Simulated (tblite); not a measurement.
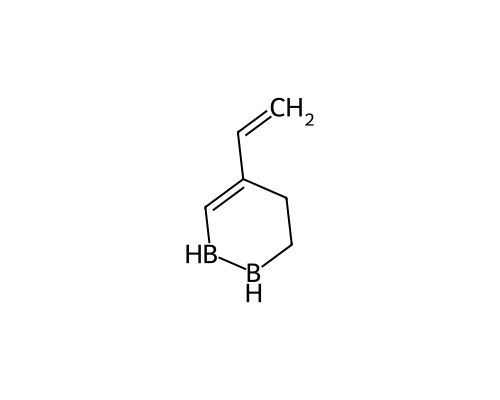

Source: calculation with tblite.

Skeletal drawing of a molecule.

> Transcribe the drawing into SMILES.

C=CC1=CBBCC1

> Give the formula, hydrogens included.

C6H10B2.

> An optimisation with GFN2-xTB gave a structure of which point group?

C1. Other conformers may differ.

Time and hardware: the GFN2-xTB harmonic vibrations run behind this (18 atoms in its input) took 0.88 s of wall time on one thread of Arm Neoverse N1, with a peak memory of 0.18 GiB. The host was shared, so the time is rough.
